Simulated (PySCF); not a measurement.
Run report: C3H6O3, single-point calculation

- system: C3H6O3
- method: r2SCAN/def2-SVP, RKS (PySCF 2.14.0)

The geometry comes from this level: PBE0-D4/def2-TZVP.

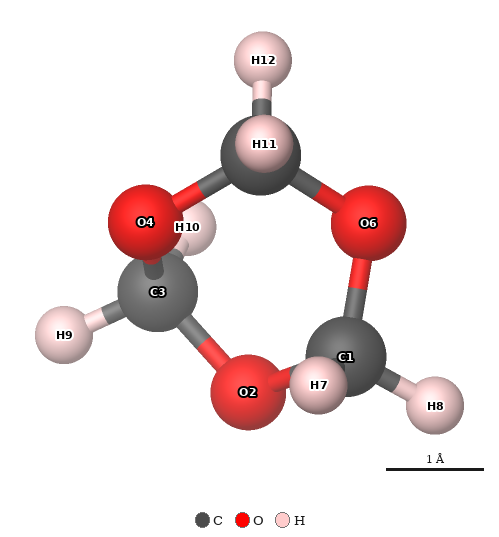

Fig. 1: The input geometry (ball-and-stick view, seen at a tilt; atoms are numbered from 1 in the order of the input). Bond lengths as drawn: C–H 1.09 to 1.10 Å and C–O 1.40 to 1.41 Å.

### Input file (input.py)
```python
# C1OCOCO1
from pyscf import gto, dft

system = gto.Mole()
system.atom = [
    ('C', (-0.908600, -0.603100, 0.776800)),
    ('O', (0.282700, -0.252400, 1.436900)),
    ('C', (1.174400, 0.367100, 0.543000)),
    ('O', (1.015900, -0.147200, -0.747600)),
    ('C', (-0.237900, 0.214400, -1.266900)),
    ('O', (-1.194600, 0.309800, -0.243100)),
    ('H', (-0.823100, -1.619600, 0.365200)),
    ('H', (-1.720800, -0.556600, 1.501700)),
    ('H', (2.189000, 0.139800, 0.869000)),
    ('H', (1.009000, 1.454600, 0.542700)),
    ('H', (-0.501500, -0.561900, -1.995500)),
    ('H', (-0.207400, 1.199600, -1.748200)),
]
system.max_memory = 1860
system.basis = 'def2-svp'
system.spin = 0
system.charge = 0
system.verbose = 3
system.build()

mf = dft.RKS(system, xc='r2scan')
mf.grids.level = 5
mf.conv_tol = 1e-10
mf.kernel()
if not mf.converged:
    mf = mf.newton().run(mf.mo_coeff, mf.mo_occ)

e_final = mf.e_tot
print(f'total energy: {e_final:.8f} hartree')
```

Machine: 1 thread of Intel Xeon @ 2.70GHz, 189 GiB of memory available, shared host.

Launch command:
```bash
OMP_NUM_THREADS=1 python input.py
```

### What the program printed
```
converged SCF energy = -343.118600136063
total energy: -343.11860014 hartree
```

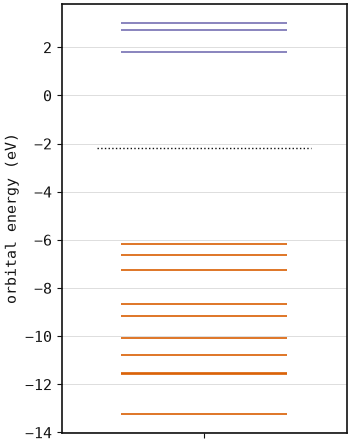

Fig. 2: Orbital energies near the frontier; the dotted line parts filled from empty levels, and levels within 0.02 eV of each other stand side by side. Highest filled −6.17 eV, lowest empty 1.81 eV, 7.98 eV apart.

### Summary

- outcome: converged
- total energy: −343.118600 hartree
- basis functions: 114
- HOMO: −6.17 eV
- LUMO: 1.81 eV
- dipole moment: 0.76 D
- wall time: 62 s
- peak memory: 0.68 GiB
